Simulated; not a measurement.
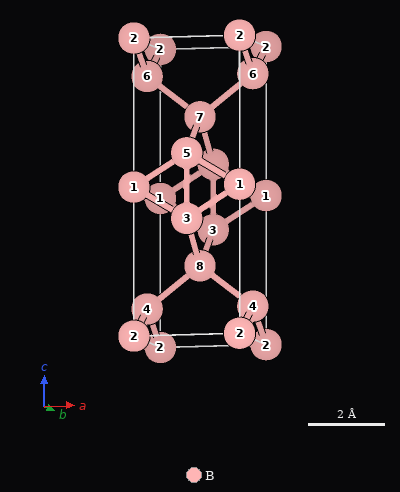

Fig. 1: The structure (ball-and-stick view of the cell of the calculation, seen at an oblique angle; atoms are numbered from 1 in the order of the input). Near neighbours in the crystal (not all of them lie inside the picture): B has 4 B at 1.68 to 1.81 Å; B has 5 B at 1.68 to 1.81 Å.

# Single-point calculation, with input and output: B

- system: B (P4₂/mmc, 8 atoms in the cell)
- method: DFT, PBE, paw_fr, spin-orbit coupling

The structure was made by a generator, so it may or may not be a known phase. The run did not end well. Figures and captions count atoms from 1; the log counts them from 0 in places.

The input
```yaml
crystal:
  lattice:
    - [2.8672194197, 0.0, 0.0]
    - [0.0, 2.8672194197, 0.0]
    - [0.0, 0.0, 7.8923096501]
  atoms:
    - { symbol: B, position: [0.0, 0.0, 0.5] }
    - { symbol: B, position: [0.0, 0.0, 0.0] }
    - { symbol: B, position: [0.5, 0.0, 0.3900275902] }
    - { symbol: B, position: [0.0, 0.5, 0.1099724098] }
    - { symbol: B, position: [0.5, 0.0, 0.6099724098] }
    - { symbol: B, position: [0.0, 0.5, 0.8900275902] }
    - { symbol: B, position: [0.5, 0.5, 0.75] }
    - { symbol: B, position: [0.5, 0.5, 0.25] }
basis:
  ecutwfc: 420
kpoints:
  mp_grid: { grid: [14, 14, 6] }
hamiltonian:
  xc: pbe
  pseudopotentials: { kind: paw_fr }
scf:
  occupations: { method: gaussian, width: 0.2 }
output:
  forces: true
  eigenvalues: true
  stress: true
magnetization:
  noncollinear: true
  spin_orbit: true
```

Run on 1 thread of Arm Neoverse V1, 24 GiB of memory available, shared host.

Run as:
```bash
dft run input.yaml --threads 1 --pin off --max-ram 2560MiB --backend cpu --events-out ev --progress --plain --runs-dir out
```

What the program printed
```
Engine: dft, aarch64-unknown-linux-gnu
Pseudopotentials: kind: paw_fr
Pseudopotential: B, paw_fr, valence charge 3, recommended cutoff 420 eV (normal), B.paw#standard-fr
Functional definition: PBE
  parameter kappa = 0.804
  parameter beta = 0.06672455060314922
  exchange = pbe_x(kappa = kappa, mu = beta*pi^2/3)
  correlation = pbe_c(beta = beta)
non-collinear run that drives no moment, with spin-orbit: no starting moment large enough to seed its density (crystal.atoms[].spin), no starting occupations that ask for one, no magnetisation constraint and no magnetic field, so the semilocal B_xc is pinned to zero
Crystal: 8 atoms, lattice volume = 64.882 Å³
Basis set: ecut = 420 eV, 1247 PW (Γ), exchange–correlation on 40×40×108 points (8 copies of the dense FFT grid, shifted against one another)
Bands: 40, of which v1, the nominal top of the filled ones, is band 24 counted from 1 (23 counted from 0)
Symmetry: 16 space group operations + 16 with time reversal
Magnetic group: BNS 131.436 (UNI 1096), of the structure as read, at distance tolerance 4.0e-5 Å
k-points: 144 of 1176
Projection manifold: j_resolved (fully-relativistic pseudo-atomic orbitals)
Non-local potential: B, projectors of the file, l = 0: 2, l = 1: 4, l = 2: 2
PAW form: soft (Blöchl's): semilocal exchange-correlation on the pseudo side does not see the compensation charge
PAW one-centre angular grid: B, 110 points (default); XC on 64 Gauss nodes
Initial density: superposition of atomic densities (chi_scale 0.1, normalization cell)
Initial wavefunctions: pseudopotential atomic-orbital guess
Functional: x = pbe(κ = 0.804, μ = 0.2195149727645171), c = pbe(β = 0.06672455060314922)
SCF iter   1: F=—  HF=-1245.280121 eV  |F-HF|=—  |Δ(HF+E_count)|=         —  Δρ=8.73e-2  dr2=5.55e0  dr2_m=0.00e0 (ungated)  ethr=3.10e-3  |M|=0.00e0 ∫|m|=0.00e0 μB  |m|>n=0.0e0 m-floor=0.0e0 τ_xc=0.0e0  β_m=0.30  ⟨swp⟩=5.4  Hψ=16207  notcnv=0  defer=64
preconditioner: auto → none  [metal: Δε(μ)=0.041 eV  Ē_g=10.765 eV  σ=0.200 eV  W_gap=0.12  n_scr=8 (ndim 8)  ℏωp=22.6 eV  f_vac=0.000  D(μ)=1.64/eV (n_scr^D=4)  sad-step TF]
SCF iter   2: F=—  HF=-1244.228540 eV  |F-HF|=—  |Δ(HF+E_count)|=    1.05e0  Δρ=6.56e-2  dr2=3.18e0  dr2_m=0.00e0 (ungated)  ethr=3.10e-3  |M|=0.00e0 ∫|m|=0.00e0 μB  |m|>n=0.0e0 m-floor=0.0e0 τ_xc=0.0e0  β_m=0.65  ⟨swp⟩=3.0  Hψ=5581  notcnv=0  defer=1276
SCF iter   3: F=—  HF=-1242.931950 eV  |F-HF|=—  |Δ(HF+E_count)|=    1.30e0  Δρ=6.62e-3  dr2=4.84e-2  dr2_m=0.00e0 (ungated)  ethr=3.10e-3  |M|=0.00e0 ∫|m|=0.00e0 μB  |m|>n=0.0e0 m-floor=0.0e0 τ_xc=0.0e0  β_m=0.64  ⟨swp⟩=2.1  Hψ=4475  notcnv=0  defer=1276
SCF iter   4: F=—  HF=-1242.930145 eV  |F-HF|=—  |Δ(HF+E_count)|=   1.81e-3  Δρ=4.28e-3  dr2=2.65e-2  dr2_m=0.00e0 (ungated)  ethr=2.02e-4  |M|=0.00e0 ∫|m|=0.00e0 μB  |m|>n=0.0e0 m-floor=0.0e0 τ_xc=0.0e0  β_m=0.55  ⟨swp⟩=2.2  Hψ=4781  notcnv=0  defer=1214
SCF iter   5: F=—  HF=-1242.925350 eV  |F-HF|=—  |Δ(HF+E_count)|=   4.80e-3  Δρ=1.62e-3  dr2=2.13e-3  dr2_m=0.00e0 (ungated)  ethr=1.10e-4  |M|=0.00e0 ∫|m|=0.00e0 μB  |m|>n=0.0e0 m-floor=0.0e0 τ_xc=0.0e0  β_m=0.58  ⟨swp⟩=2.2  Hψ=3612  notcnv=0  defer=1214
SCF iter   6: F=—  HF=-1242.925190 eV  |F-HF|=—  |Δ(HF+E_count)|=   1.60e-4  Δρ=5.13e-4  dr2=1.99e-4  dr2_m=0.00e0 (ungated)  ethr=8.90e-6  |M|=0.00e0 ∫|m|=0.00e0 μB  |m|>n=0.0e0 m-floor=0.0e0 τ_xc=0.0e0  β_m=0.79  ⟨swp⟩=2.6  Hψ=3711  notcnv=0  defer=1214
SCF iter   7: F=—  HF=-1242.925200 eV  |F-HF|=—  |Δ(HF+E_count)|=   1.06e-5  Δρ=7.41e-5  dr2=4.34e-6  dr2_m=0.00e0 (ungated)  ethr=8.31e-7  |M|=0.00e0 ∫|m|=0.00e0 μB  |m|>n=0.0e0 m-floor=0.0e0 τ_xc=0.0e0  β_m=0.85  ⟨swp⟩=2.2  Hψ=3701  notcnv=0  defer=1214
```

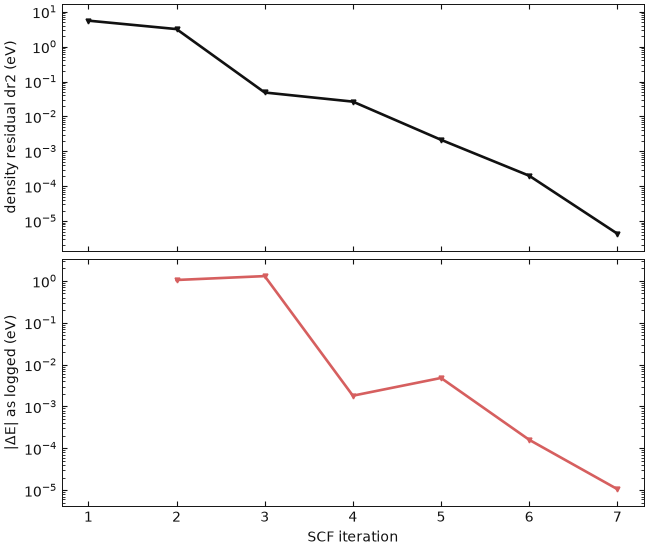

Fig. 2: Convergence of the self-consistent field: density residual dr2 and size of the energy change against the SCF iteration. The run ended after 7 iterations.

Outcome

- outcome: stopped at the time limit
- space group (tolerance 0.01 Å): P4₂/mmc (131)
- wall time: 49 s
- peak memory: 0.71 GiB

What went wrong

Settings chosen away from the usual ones: hamiltonian.pseudopotentials set to {"kind": "paw_fr"}; magnetization set to {"noncollinear": true, "spin_orbit": true}; scf.occupations.width set to 0.2 (from 0.1). The run was cut off by its time limit, so the output is incomplete.
